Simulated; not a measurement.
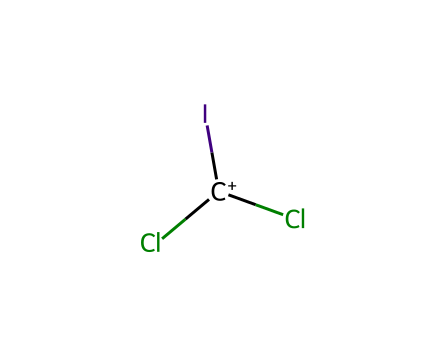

The picture comes from a calculation with the program.

Skeletal drawing of a molecule. The species has charge +1 and is a spin singlet.

Transcribe the drawing into SMILES.

Answer. Cl[C+](Cl)I

What is the molecular formula?

Answer. CCl2I, charge +1.

An optimisation with PBE0-D4/def2-TZVP gave a structure of which point group?

Answer. C2v.

Time and hardware: the PBE0-D4/def2-TZVP relaxation behind this (4 atoms in its input) took 20 s on 2 threads of AMD EPYC 7R13. The host was shared with other jobs. The program was a development build.
